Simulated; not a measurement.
**Molecular dynamics of WH3Cl2F (part 1 of 5)**

The run: molecular dynamics of WH3Cl2F. Method and program: RKS PBE/def2-SVP.

It belongs to a series of runs on one base structure; here: dynamics from the highest image of the converged band. Figures and captions count atoms from 1; the log counts them from 0 in places.

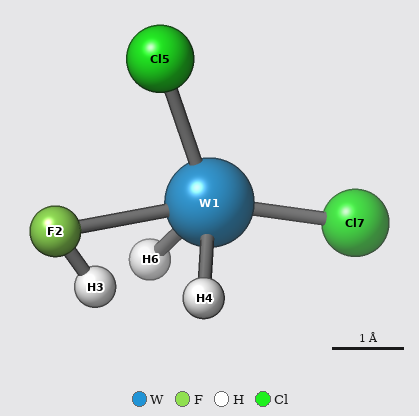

Figure 1. The structure as given in the input (ball-and-stick view, seen at a tilt; atoms are numbered from 1 in the order of the input). Sticks mark near contacts.

## Input file
```yaml
crystal:
  periodic: [false, false, false]
  atoms:
    - { symbol: W, position_ang: [-0.296558, -0.0002, -0.418691] }
    - { symbol: F, position_ang: [0.316767, 0.004713, 1.809287] }
    - { symbol: H, position_ang: [1.061271, -0.001378, 1.086715] }
    - { symbol: H, position_ang: [0.850837, 1.211107, -0.11598] }
    - { symbol: Cl, position_ang: [-2.299083, 0.015417, 0.652723] }
    - { symbol: H, position_ang: [0.832032, -1.226883, -0.107436] }
    - { symbol: Cl, position_ang: [-0.195665, -0.002776, -2.63712] }
basis:
  gaussian: { orbitals: def2-SVP }
hamiltonian:
  xc: pbe
md:
  timestep: 0.5
  n_steps: 200
  ensemble: nve
  temperature: 100.0
  initial_velocities: maxwell_boltzmann
  seed: 5484
```

Machine: 2 threads of AMD EPYC (Zen 5), 32 GiB of memory available, shared host.

Launched with:
```bash
dft run input.yaml --threads 2 --pin off --max-ram 3072MiB --backend cpu --events-out ev --progress --plain --runs-dir out
```

## What the program printed
```
Engine: dft, x86_64-unknown-linux-gnu
Functional definition: PBE
  parameter kappa = 0.804
  parameter beta = 0.06672455060314922
  exchange = pbe_x(kappa = kappa, mu = beta*pi^2/3)
  correlation = pbe_c(beta = beta)
1019 factors; their error is unknown
mean field evaluation 1: about -29613.2515 eV, gradient 3.1e1 eV
mean field evaluation 2: about -29604.4270 eV, gradient 6.6e1 eV
mean field evaluation 4: about -29615.1173 eV, gradient 1.3e1 eV
mean field evaluation 8: about -29615.5512 eV, gradient 9.3e-2 eV
mean field evaluation 16: about -29615.4849 eV, gradient 5.2e-4 eV
mean field -29615.48486929 eV, -1088.3489948497 hartree, gradient 1.8e-5 eV, S^2 0.000000; 2 other end points of the search recorded, 0 dependent functions left out
the calculation of the forces begins
reference -29615.48493084 eV, -1088.3489971116 hartree; 30, 30 occupied and 67, 67 virtual orbitals, 1019 factors
md step     0: t =     0.00 fs  T =   100.0 K  F+E_penalty+E_count = -29615.48486929 eV  E_kin = 0.064630 eV  conserved = -29615.42023929 eV  (62 SCF iters)
these checks for a lower state are left out or cut short: starts, cluster_reference, orbital_swaps, neighbouring_geometries, increment
1019 factors; their error is unknown
mean field evaluation 32: about -29615.4846 eV, gradient 7.0e-5 eV
mean field -29615.48464218 eV, -1088.3489865038 hartree, gradient 2.3e-5 eV, S^2 0.000000; 0 other end points of the search recorded, 0 dependent functions left out
the calculation of the forces begins
reference -29615.48470370 eV, -1088.3489887646 hartree; 30, 30 occupied and 67, 67 virtual orbitals, 1019 factors
md step     1: t =     0.50 fs  T =    99.6 K  F+E_penalty+E_count = -29615.48464218 eV  E_kin = 0.064402 eV  conserved = -29615.42024010 eV  (34 SCF iters)
[... from here on the SCF iterations and repeated set-up lines of each step are left out, up to the last step ...]
md step     2: t =     1.00 fs  T =    98.4 K  F+E_penalty+E_count = -29615.48382608 eV  E_kin = 0.063590 eV  conserved = -29615.42023565 eV  (34 SCF iters)
md step     3: t =     1.50 fs  T =    96.4 K  F+E_penalty+E_count = -29615.48250009 eV  E_kin = 0.062274 eV  conserved = -29615.42022626 eV  (34 SCF iters)
md step     4: t =     2.00 fs  T =    93.8 K  F+E_penalty+E_count = -29615.48082057 eV  E_kin = 0.060607 eV  conserved = -29615.42021332 eV  (34 SCF iters)
md step     5: t =     2.50 fs  T =    91.0 K  F+E_penalty+E_count = -29615.47899599 eV  E_kin = 0.058796 eV  conserved = -29615.42019954 eV  (34 SCF iters)
md step     6: t =     3.00 fs  T =    88.3 K  F+E_penalty+E_count = -29615.47724602 eV  E_kin = 0.057058 eV  conserved = -29615.42018793 eV  (34 SCF iters)
md step     7: t =     3.50 fs  T =    86.0 K  F+E_penalty+E_count = -29615.47575477 eV  E_kin = 0.055574 eV  conserved = -29615.42018115 eV  (34 SCF iters)
md step     8: t =     4.00 fs  T =    84.2 K  F+E_penalty+E_count = -29615.47462966 eV  E_kin = 0.054449 eV  conserved = -29615.42018072 eV  (34 SCF iters)
md step     9: t =     4.50 fs  T =    83.1 K  F+E_penalty+E_count = -29615.47387819 eV  E_kin = 0.053692 eV  conserved = -29615.42018651 eV  (33 SCF iters)
md step    10: t =     5.00 fs  T =    82.3 K  F+E_penalty+E_count = -29615.47340993 eV  E_kin = 0.053213 eV  conserved = -29615.42019678 eV  (34 SCF iters)
md step    11: t =     5.50 fs  T =    81.8 K  F+E_penalty+E_count = -29615.47306330 eV  E_kin = 0.052854 eV  conserved = -29615.42020883 eV  (34 SCF iters)
md step    12: t =     6.00 fs  T =    81.1 K  F+E_penalty+E_count = -29615.47264844 eV  E_kin = 0.052429 eV  conserved = -29615.42021961 eV  (34 SCF iters)
md step    13: t =     6.50 fs  T =    80.1 K  F+E_penalty+E_count = -29615.47199420 eV  E_kin = 0.051767 eV  conserved = -29615.42022675 eV  (35 SCF iters)
md step    14: t =     7.00 fs  T =    78.5 K  F+E_penalty+E_count = -29615.47098639 eV  E_kin = 0.050758 eV  conserved = -29615.42022885 eV  (35 SCF iters)
md step    15: t =     7.50 fs  T =    76.4 K  F+E_penalty+E_count = -29615.46958963 eV  E_kin = 0.049364 eV  conserved = -29615.42022565 eV  (35 SCF iters)
md step    16: t =     8.00 fs  T =    73.7 K  F+E_penalty+E_count = -29615.46785100 eV  E_kin = 0.047633 eV  conserved = -29615.42021825 eV  (35 SCF iters)
md step    17: t =     8.50 fs  T =    70.7 K  F+E_penalty+E_count = -29615.46588606 eV  E_kin = 0.045678 eV  conserved = -29615.42020810 eV  (35 SCF iters)
md step    18: t =     9.00 fs  T =    67.6 K  F+E_penalty+E_count = -29615.46385510 eV  E_kin = 0.043658 eV  conserved = -29615.42019720 eV  (35 SCF iters)
md step    19: t =     9.50 fs  T =    64.6 K  F+E_penalty+E_count = -29615.46193254 eV  E_kin = 0.041745 eV  conserved = -29615.42018706 eV  (35 SCF iters)
md step    20: t =    10.00 fs  T =    62.0 K  F+E_penalty+E_count = -29615.46027809 eV  E_kin = 0.040098 eV  conserved = -29615.42017964 eV  (35 SCF iters)
md step    21: t =    10.50 fs  T =    60.1 K  F+E_penalty+E_count = -29615.45900962 eV  E_kin = 0.038834 eV  conserved = -29615.42017601 eV  (35 SCF iters)
md step    22: t =    11.00 fs  T =    58.8 K  F+E_penalty+E_count = -29615.45818467 eV  E_kin = 0.038008 eV  conserved = -29615.42017680 eV  (35 SCF iters)
md step    23: t =    11.50 fs  T =    58.2 K  F+E_penalty+E_count = -29615.45779074 eV  E_kin = 0.037609 eV  conserved = -29615.42018193 eV  (35 SCF iters)
md step    24: t =    12.00 fs  T =    58.1 K  F+E_penalty+E_count = -29615.45774677 eV  E_kin = 0.037556 eV  conserved = -29615.42019062 eV  (35 SCF iters)
md step    25: t =    12.50 fs  T =    58.4 K  F+E_penalty+E_count = -29615.45791657 eV  E_kin = 0.037715 eV  conserved = -29615.42020131 eV  (35 SCF iters)
md step    26: t =    13.00 fs  T =    58.7 K  F+E_penalty+E_count = -29615.45813361 eV  E_kin = 0.037922 eV  conserved = -29615.42021191 eV  (35 SCF iters)
md step    27: t =    13.50 fs  T =    58.8 K  F+E_penalty+E_count = -29615.45823451 eV  E_kin = 0.038014 eV  conserved = -29615.42022010 eV  (35 SCF iters)
md step    28: t =    14.00 fs  T =    58.6 K  F+E_penalty+E_count = -29615.45809546 eV  E_kin = 0.037872 eV  conserved = -29615.42022385 eV  (35 SCF iters)
md step    29: t =    14.50 fs  T =    57.9 K  F+E_penalty+E_count = -29615.45766341 eV  E_kin = 0.037441 eV  conserved = -29615.42022204 eV  (35 SCF iters)
md step    30: t =    15.00 fs  T =    56.9 K  F+E_penalty+E_count = -29615.45697223 eV  E_kin = 0.036757 eV  conserved = -29615.42021501 eV  (35 SCF iters)
md step    31: t =    15.50 fs  T =    55.6 K  F+E_penalty+E_count = -29615.45613636 eV  E_kin = 0.035932 eV  conserved = -29615.42020479 eV  (35 SCF iters)
md step    32: t =    16.00 fs  T =    54.3 K  F+E_penalty+E_count = -29615.45531906 eV  E_kin = 0.035125 eV  conserved = -29615.42019445 eV  (35 SCF iters)
md step    33: t =    16.50 fs  T =    53.4 K  F+E_penalty+E_count = -29615.45468279 eV  E_kin = 0.034495 eV  conserved = -29615.42018738 eV  (34 SCF iters)
md step    34: t =    17.00 fs  T =    52.8 K  F+E_penalty+E_count = -29615.45433617 eV  E_kin = 0.034150 eV  conserved = -29615.42018633 eV  (34 SCF iters)
md step    35: t =    17.50 fs  T =    52.8 K  F+E_penalty+E_count = -29615.45429508 eV  E_kin = 0.034103 eV  conserved = -29615.42019172 eV  (62 SCF iters)
md step    36: t =    18.00 fs  T =    53.0 K  F+E_penalty+E_count = -29615.45447466 eV  E_kin = 0.034273 eV  conserved = -29615.42020197 eV  (34 SCF iters)
md step    37: t =    18.50 fs  T =    53.4 K  F+E_penalty+E_count = -29615.45471402 eV  E_kin = 0.034500 eV  conserved = -29615.42021403 eV  (34 SCF iters)
md step    38: t =    19.00 fs  T =    53.5 K  F+E_penalty+E_count = -29615.45482443 eV  E_kin = 0.034600 eV  conserved = -29615.42022410 eV  (34 SCF iters)
md step    39: t =    19.50 fs  T =    53.3 K  F+E_penalty+E_count = -29615.45464555 eV  E_kin = 0.034416 eV  conserved = -29615.42022948 eV  (34 SCF iters)
md step    40: t =    20.00 fs  T =    52.4 K  F+E_penalty+E_count = -29615.45408898 eV  E_kin = 0.033860 eV  conserved = -29615.42022890 eV  (34 SCF iters)
md step    41: t =    20.50 fs  T =    51.0 K  F+E_penalty+E_count = -29615.45315944 eV  E_kin = 0.032937 eV  conserved = -29615.42022270 eV  (35 SCF iters)
md step    42: t =    21.00 fs  T =    49.1 K  F+E_penalty+E_count = -29615.45195023 eV  E_kin = 0.031738 eV  conserved = -29615.42021255 eV  (35 SCF iters)
md step    43: t =    21.50 fs  T =    47.1 K  F+E_penalty+E_count = -29615.45061795 eV  E_kin = 0.030417 eV  conserved = -29615.42020081 eV  (35 SCF iters)
md step    44: t =    22.00 fs  T =    45.1 K  F+E_penalty+E_count = -29615.44934549 eV  E_kin = 0.029156 eV  conserved = -29615.42018995 eV  (35 SCF iters)
md step    45: t =    22.50 fs  T =    43.5 K  F+E_penalty+E_count = -29615.44830278 eV  E_kin = 0.028121 eV  conserved = -29615.42018212 eV  (35 SCF iters)
md step    46: t =    23.00 fs  T =    42.4 K  F+E_penalty+E_count = -29615.44761273 eV  E_kin = 0.027434 eV  conserved = -29615.42017878 eV  (34 SCF iters)
md step    47: t =    23.50 fs  T =    42.0 K  F+E_penalty+E_count = -29615.44732783 eV  E_kin = 0.027147 eV  conserved = -29615.42018067 eV  (34 SCF iters)
md step    48: t =    24.00 fs  T =    42.1 K  F+E_penalty+E_count = -29615.44741917 eV  E_kin = 0.027232 eV  conserved = -29615.42018719 eV  (34 SCF iters)
md step    49: t =    24.50 fs  T =    42.7 K  F+E_penalty+E_count = -29615.44778156 eV  E_kin = 0.027584 eV  conserved = -29615.42019764 eV  (34 SCF iters)
md step    50: t =    25.00 fs  T =    43.4 K  F+E_penalty+E_count = -29615.44824998 eV  E_kin = 0.028040 eV  conserved = -29615.42021000 eV  (34 SCF iters)
md step    51: t =    25.50 fs  T =    44.0 K  F+E_penalty+E_count = -29615.44863058 eV  E_kin = 0.028409 eV  conserved = -29615.42022183 eV  (34 SCF iters)
md step    52: t =    26.00 fs  T =    44.1 K  F+E_penalty+E_count = -29615.44873990 eV  E_kin = 0.028509 eV  conserved = -29615.42023041 eV  (35 SCF iters)
md step    53: t =    26.50 fs  T =    43.7 K  F+E_penalty+E_count = -29615.44844789 eV  E_kin = 0.028215 eV  conserved = -29615.42023329 eV  (34 SCF iters)
md step    54: t =    27.00 fs  T =    42.5 K  F+E_penalty+E_count = -29615.44771612 eV  E_kin = 0.027487 eV  conserved = -29615.42022891 eV  (34 SCF iters)
md step    55: t =    27.50 fs  T =    40.9 K  F+E_penalty+E_count = -29615.44662061 eV  E_kin = 0.026403 eV  conserved = -29615.42021737 eV  (34 SCF iters)
md step    56: t =    28.00 fs  T =    38.9 K  F+E_penalty+E_count = -29615.44534918 eV  E_kin = 0.025148 eV  conserved = -29615.42020076 eV  (33 SCF iters)
md step    57: t =    28.50 fs  T =    37.1 K  F+E_penalty+E_count = -29615.44416730 eV  E_kin = 0.023984 eV  conserved = -29615.42018298 eV  (33 SCF iters)
md step    58: t =    29.00 fs  T =    35.9 K  F+E_penalty+E_count = -29615.44335624 eV  E_kin = 0.023187 eV  conserved = -29615.42016888 eV  (33 SCF iters)
md step    59: t =    29.50 fs  T =    35.5 K  F+E_penalty+E_count = -29615.44313782 eV  E_kin = 0.022975 eV  conserved = -29615.42016266 eV  (34 SCF iters)
md step    60: t =    30.00 fs  T =    36.3 K  F+E_penalty+E_count = -29615.44360946 eV  E_kin = 0.023443 eV  conserved = -29615.42016642 eV  (34 SCF iters)
md step    61: t =    30.50 fs  T =    38.0 K  F+E_penalty+E_count = -29615.44471202 eV  E_kin = 0.024533 eV  conserved = -29615.42017929 eV  (34 SCF iters)
md step    62: t =    31.00 fs  T =    40.3 K  F+E_penalty+E_count = -29615.44624313 eV  E_kin = 0.026046 eV  conserved = -29615.42019754 eV  (34 SCF iters)
md step    63: t =    31.50 fs  T =    42.9 K  F+E_penalty+E_count = -29615.44791263 eV  E_kin = 0.027696 eV  conserved = -29615.42021663 eV  (33 SCF iters)
md step    64: t =    32.00 fs  T =    45.2 K  F+E_penalty+E_count = -29615.44941807 eV  E_kin = 0.029186 eV  conserved = -29615.42023165 eV  (33 SCF iters)
md step    65: t =    32.50 fs  T =    46.9 K  F+E_penalty+E_count = -29615.45051924 eV  E_kin = 0.030280 eV  conserved = -29615.42023945 eV  (33 SCF iters)
md step    66: t =    33.00 fs  T =    47.7 K  F+E_penalty+E_count = -29615.45108811 eV  E_kin = 0.030849 eV  conserved = -29615.42023905 eV  (33 SCF iters)
md step    67: t =    33.50 fs  T =    47.8 K  F+E_penalty+E_count = -29615.45112574 eV  E_kin = 0.030894 eV  conserved = -29615.42023144 eV  (34 SCF iters)
md step    68: t =    34.00 fs  T =    47.2 K  F+E_penalty+E_count = -29615.45074763 eV  E_kin = 0.030529 eV  conserved = -29615.42021905 eV  (34 SCF iters)
md step    69: t =    34.50 fs  T =    46.3 K  F+E_penalty+E_count = -29615.45014649 eV  E_kin = 0.029942 eV  conserved = -29615.42020492 eV  (34 SCF iters)
md step    70: t =    35.00 fs  T =    45.4 K  F+E_penalty+E_count = -29615.44954431 eV  E_kin = 0.029352 eV  conserved = -29615.42019205 eV  (34 SCF iters)
md step    71: t =    35.50 fs  T =    44.8 K  F+E_penalty+E_count = -29615.44914415 eV  E_kin = 0.028961 eV  conserved = -29615.42018282 eV  (34 SCF iters)
md step    72: t =    36.00 fs  T =    44.7 K  F+E_penalty+E_count = -29615.44909059 eV  E_kin = 0.028911 eV  conserved = -29615.42017928 eV  (67 SCF iters)
md step    73: t =    36.50 fs  T =    45.3 K  F+E_penalty+E_count = -29615.44944141 eV  E_kin = 0.029260 eV  conserved = -29615.42018172 eV  (34 SCF iters)
md step    74: t =    37.00 fs  T =    46.4 K  F+E_penalty+E_count = -29615.45015810 eV  E_kin = 0.029968 eV  conserved = -29615.42018988 eV  (34 SCF iters)
md step    75: t =    37.50 fs  T =    47.8 K  F+E_penalty+E_count = -29615.45111196 eV  E_kin = 0.030910 eV  conserved = -29615.42020236 eV  (34 SCF iters)
md step    76: t =    38.00 fs  T =    49.3 K  F+E_penalty+E_count = -29615.45210813 eV  E_kin = 0.031892 eV  conserved = -29615.42021653 eV  (34 SCF iters)
md step    77: t =    38.50 fs  T =    50.6 K  F+E_penalty+E_count = -29615.45292525 eV  E_kin = 0.032696 eV  conserved = -29615.42022942 eV  (33 SCF iters)
md step    78: t =    39.00 fs  T =    51.3 K  F+E_penalty+E_count = -29615.45336382 eV  E_kin = 0.033126 eV  conserved = -29615.42023784 eV  (33 SCF iters)
md step    79: t =    39.50 fs  T =    51.1 K  F+E_penalty+E_count = -29615.45329513 eV  E_kin = 0.033056 eV  conserved = -29615.42023922 eV  (33 SCF iters)
md step    80: t =    40.00 fs  T =    50.2 K  F+E_penalty+E_count = -29615.45269903 eV  E_kin = 0.032466 eV  conserved = -29615.42023338 eV  (33 SCF iters)
md step    81: t =    40.50 fs  T =    48.7 K  F+E_penalty+E_count = -29615.45167334 eV  E_kin = 0.031452 eV  conserved = -29615.42022113 eV  (33 SCF iters)
md step    82: t =    41.00 fs  T =    46.7 K  F+E_penalty+E_count = -29615.45041335 eV  E_kin = 0.030207 eV  conserved = -29615.42020607 eV  (34 SCF iters)
md step    83: t =    41.50 fs  T =    44.8 K  F+E_penalty+E_count = -29615.44915637 eV  E_kin = 0.028964 eV  conserved = -29615.42019285 eV  (33 SCF iters)
md step    84: t =    42.00 fs  T =    43.2 K  F+E_penalty+E_count = -29615.44810963 eV  E_kin = 0.027924 eV  conserved = -29615.42018571 eV  (33 SCF iters)
md step    85: t =    42.50 fs  T =    42.1 K  F+E_penalty+E_count = -29615.44738502 eV  E_kin = 0.027198 eV  conserved = -29615.42018683 eV  (33 SCF iters)
md step    86: t =    43.00 fs  T =    41.4 K  F+E_penalty+E_count = -29615.44696562 eV  E_kin = 0.026770 eV  conserved = -29615.42019547 eV  (34 SCF iters)
md step    87: t =    43.50 fs  T =    41.0 K  F+E_penalty+E_count = -29615.44671702 eV  E_kin = 0.026509 eV  conserved = -29615.42020829 eV  (34 SCF iters)
md step    88: t =    44.00 fs  T =    40.6 K  F+E_penalty+E_count = -29615.44643837 eV  E_kin = 0.026218 eV  conserved = -29615.42022077 eV  (33 SCF iters)
md step    89: t =    44.50 fs  T =    39.8 K  F+E_penalty+E_count = -29615.44593216 eV  E_kin = 0.025703 eV  conserved = -29615.42022888 eV  (33 SCF iters)
md step    90: t =    45.00 fs  T =    38.4 K  F+E_penalty+E_count = -29615.44506722 eV  E_kin = 0.024837 eV  conserved = -29615.42023034 eV  (34 SCF iters)
md step    91: t =    45.50 fs  T =    36.5 K  F+E_penalty+E_count = -29615.44381538 eV  E_kin = 0.023590 eV  conserved = -29615.42022503 eV  (34 SCF iters)
md step    92: t =    46.00 fs  T =    34.1 K  F+E_penalty+E_count = -29615.44225487 eV  E_kin = 0.022040 eV  conserved = -29615.42021461 eV  (35 SCF iters)
md step    93: t =    46.50 fs  T =    31.5 K  F+E_penalty+E_count = -29615.44054542 eV  E_kin = 0.020344 eV  conserved = -29615.42020178 eV  (35 SCF iters)
md step    94: t =    47.00 fs  T =    28.9 K  F+E_penalty+E_count = -29615.43888663 eV  E_kin = 0.018697 eV  conserved = -29615.42018945 eV  (36 SCF iters)
md step    95: t =    47.50 fs  T =    26.8 K  F+E_penalty+E_count = -29615.43747218 eV  E_kin = 0.017292 eV  conserved = -29615.42018008 eV  (35 SCF iters)
md step    96: t =    48.00 fs  T =    25.2 K  F+E_penalty+E_count = -29615.43645015 eV  E_kin = 0.016275 eV  conserved = -29615.42017563 eV  (35 SCF iters)
md step    97: t =    48.50 fs  T =    24.3 K  F+E_penalty+E_count = -29615.43589433 eV  E_kin = 0.015718 eV  conserved = -29615.42017641 eV  (35 SCF iters)
md step    98: t =    49.00 fs  T =    24.2 K  F+E_penalty+E_count = -29615.43579256 eV  E_kin = 0.015610 eV  conserved = -29615.42018248 eV  (34 SCF iters)
md step    99: t =    49.50 fs  T =    24.5 K  F+E_penalty+E_count = -29615.43604831 eV  E_kin = 0.015856 eV  conserved = -29615.42019281 eV  (34 SCF iters)
md step   100: t =    50.00 fs  T =    25.2 K  F+E_penalty+E_count = -29615.43649798 eV  E_kin = 0.016292 eV  conserved = -29615.42020551 eV  (34 SCF iters)
md step   101: t =    50.50 fs  T =    25.9 K  F+E_penalty+E_count = -29615.43694111 eV  E_kin = 0.016723 eV  conserved = -29615.42021812 eV  (34 SCF iters)
md step   102: t =    51.00 fs  T =    26.2 K  F+E_penalty+E_count = -29615.43718031 eV  E_kin = 0.016953 eV  conserved = -29615.42022768 eV  (34 SCF iters)
md step   103: t =    51.50 fs  T =    26.0 K  F+E_penalty+E_count = -29615.43706673 eV  E_kin = 0.016835 eV  conserved = -29615.42023182 eV  (34 SCF iters)
md step   104: t =    52.00 fs  T =    25.2 K  F+E_penalty+E_count = -29615.43654038 eV  E_kin = 0.016312 eV  conserved = -29615.42022864 eV  (34 SCF iters)
md step   105: t =    52.50 fs  T =    23.9 K  F+E_penalty+E_count = -29615.43565737 eV  E_kin = 0.015440 eV  conserved = -29615.42021784 eV  (34 SCF iters)
md step   106: t =    53.00 fs  T =    22.3 K  F+E_penalty+E_count = -29615.43459124 eV  E_kin = 0.014390 eV  conserved = -29615.42020163 eV  (35 SCF iters)
md step   107: t =    53.50 fs  T =    20.8 K  F+E_penalty+E_count = -29615.43360055 eV  E_kin = 0.013417 eV  conserved = -29615.42018377 eV  (35 SCF iters)
md step   108: t =    54.00 fs  T =    19.8 K  F+E_penalty+E_count = -29615.43296754 eV  E_kin = 0.012798 eV  conserved = -29615.42016939 eV  (35 SCF iters)
md step   109: t =    54.50 fs  T =    19.7 K  F+E_penalty+E_count = -29615.43292004 eV  E_kin = 0.012757 eV  conserved = -29615.42016265 eV  (35 SCF iters)
md step   110: t =    55.00 fs  T =    20.7 K  F+E_penalty+E_count = -29615.43356345 eV  E_kin = 0.013398 eV  conserved = -29615.42016584 eV  (35 SCF iters)
md step   111: t =    55.50 fs  T =    22.7 K  F+E_penalty+E_count = -29615.43484546 eV  E_kin = 0.014667 eV  conserved = -29615.42017848 eV  (36 SCF iters)
md step   112: t =    56.00 fs  T =    25.3 K  F+E_penalty+E_count = -29615.43656727 eV  E_kin = 0.016370 eV  conserved = -29615.42019684 eV  (65 SCF iters)
```

Cost: the PBE/def2-SVP dynamics run behind this (7 atoms in its input) needed 3.4 min on 2 threads of AMD EPYC 9R45 (Zen 5). The machine was shared, and the program was a development build.
